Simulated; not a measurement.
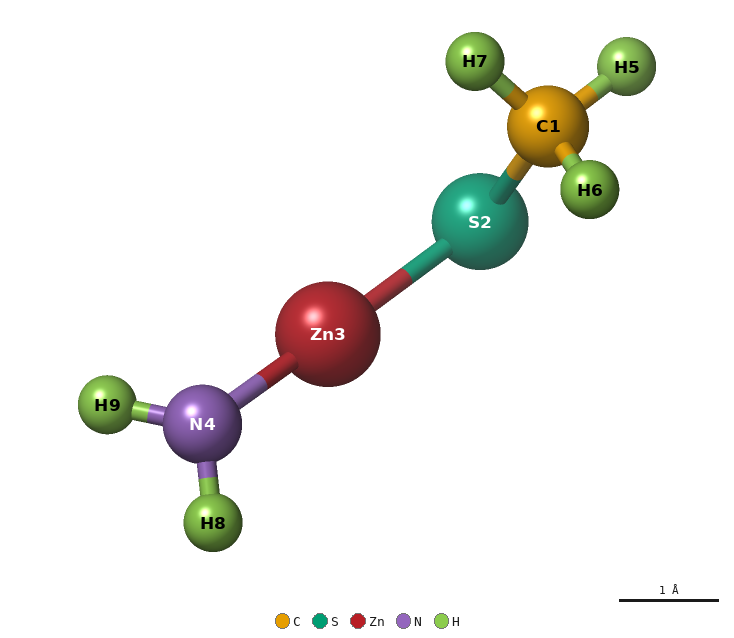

The view is orthographic, and the bar gives the scale. The computed structure is the end point of a PBE0-D4/def2-TZVP optimisation.

Reconstruct the coordinates (Å) as seen: x to the right, y up, z towards the viewer, origin at the mean of the atomic positions.

```xyz
9
CH5NSZn
C    1.54   1.37  -0.04
S    0.85   0.40  -1.42
Zn  -0.70  -0.74  -0.46
N   -1.98  -1.66   0.45
H    2.34   1.98  -0.46
H    1.97   0.73   0.73
H    0.80   2.03   0.41
H   -1.87  -2.66   0.54
H   -2.95  -1.46   0.24
```

A run of the PBE0-D4/def2-TZVP relaxation behind this (9 atoms in its input) took 47 s of wall time on 4 threads of Arm Neoverse V1. The host was shared, and the program was a development build.
